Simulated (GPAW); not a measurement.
# The band structure of CaO

A single layer of CaO with a hexagonal cell, flat; a = 3.703 Å in the plane. The bands below were calculated in GPAW with the LDA functional (a plane-wave cutoff of 600 eV). Dots are the computed points. Zero is the top of the valence band.

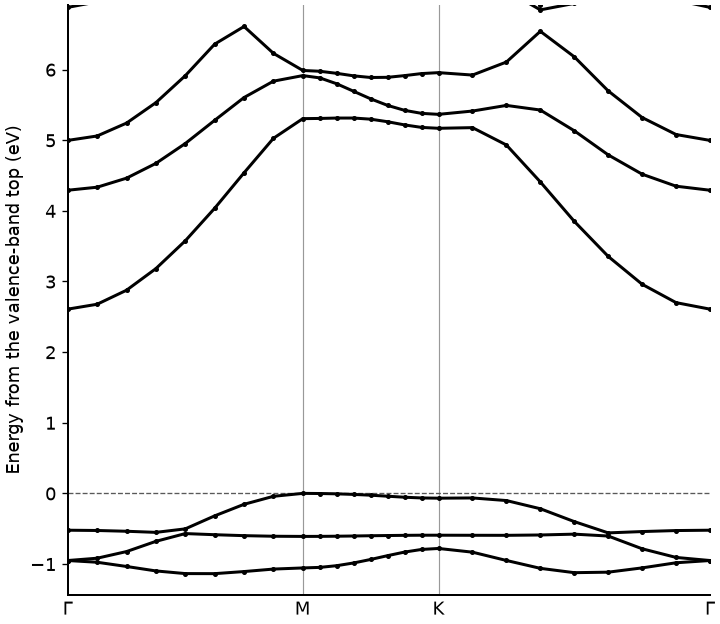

## Exercises

1. Where on the path is the highest filled state?
2. Where does the lowest empty state lie?
3. Is the gap on this path direct, and how large is it?

## Answers

1. At M.
2. At Γ.
3. Indirect, 2.61 eV; the smallest vertical gap is 3.13 eV.

Gaps from LDA tend to fall short of measured ones, often by a third or more.

Measured cost of this study's runs, whether or not they are used above (GPAW, LDA, CaO, 2 atoms, cutoff 600 eV), all on 4 MPI ranks of Arm Neoverse V1, shared host:

| run | k-mesh | wall time |
| --- | --- | --- |
| SCF | 9×9×1 | 11 s |
| bands | – | 12 s |

Each time is that of one step. Some steps read the files of earlier runs, which need not all be listed here.
